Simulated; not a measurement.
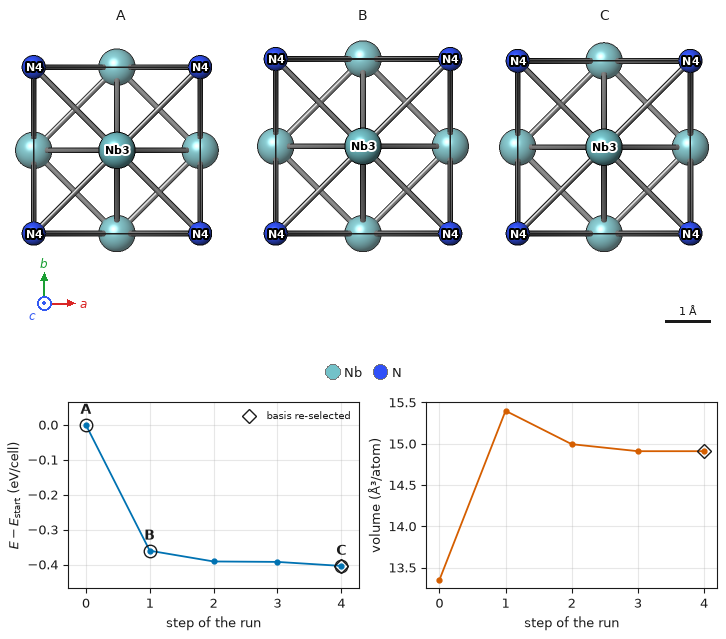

Frames of a relaxation of crystalline Nb3N (built on the Cu3Au (L1_2)_221 type) (coarse preliminary run), marked on the history of the run. The picture is a ball-and-stick view of the cell of the calculation, seen along the c axis.

Case: Cu3Au (L1_2) type (Pm-3m, No. 221).

Computed with an electronic-structure code, DFT PBE, scalar-relativistic, plane waves, PAW.

Input
```yaml
crystal:
  lattice:
    - [3.7657532678, 0.0, 0.0]
    - [0.0, 3.7657532678, 0.0]
    - [0.0, 0.0, 3.7657532678]
  atoms:
    - { symbol: Nb, position: [0.0, 0.5, 0.5] }
    - { symbol: Nb, position: [0.5, 0.0, 0.5] }
    - { symbol: Nb, position: [0.5, 0.5, 0.0] }
    - { symbol: "N", position: [0.0, 0.0, 0.0] }
basis:
  ecutwfc: 420
kpoints:
  mp_grid: { grid: [4, 4, 4] }
hamiltonian:
  xc: pbe
scf:
  occupations: { method: gaussian, width: 0.1 }
  lower_state_search: "off"
output:
  forces: true
  stress: true
  eigenvalues: true
relax:
  adjacent_minimum: "off"
  f_tol: 0.04
  max_steps: 70
  cell: { stress_tol: 0.4 }
```

Command:
```bash
dft run input.yaml --threads 1 --pin off --max-ram 2560MiB --backend cpu --events-out ev --progress --plain --runs-dir out
```

Question: What happens along the run?

Answer: No atom moves by more than 0.005 Å relative to the cell. The drawn cell changes as follows: a = b = c 3.766 → 3.907 Å (+3.8 %); the volume changes by +11.7 %. Near-neighbour distances that change, for instance: Nb1–N4 2.663 → 2.763 Å, Nb1–Nb2 2.663 → 2.763 Å. The space group stays Pm-3m (No. 221). After 3 accepted moves (4 points after the start) the energy has fallen by 0.404 eV per cell of the calculation. All forces vanish by symmetry, so only the cell relaxes. The pressure goes from 22.58 to 0.27 GPa. At 1 point the geometry stayed and the basis and grid were re-selected for the new cell (energy shift of 11.5 meV per cell of the calculation at most each time). Energy changes below include the shifts from bases selected anew. From step 0 to 1: volume +15.3 %, energy −0.360 eV per cell of the calculation. From step 1 to 4: volume −3.2 %, energy −43.5 meV per cell of the calculation.

```csv
step,"E − E(0), meV/atom","pressure, GPa","volume, Å³/atom",note
0,0.00,22.58,13.350,
1,-90.05,-4.82,15.400,
2,-97.75,-0.86,14.995,
3,-98.06,0.04,14.910,
4,-100.92,0.27,14.910,"same geometry, new basis"
```

Limits of the set-up: the k-point mesh may be coarse for a cell with partly filled bands.

Time and hardware: the PBE cell relaxation behind this (4 atoms in its input) took 3.1 s of wall time on one thread of Intel Xeon 6975P-C (Granite Rapids), with a peak memory of 0.36 GiB. The host was shared, and the program was a development build.
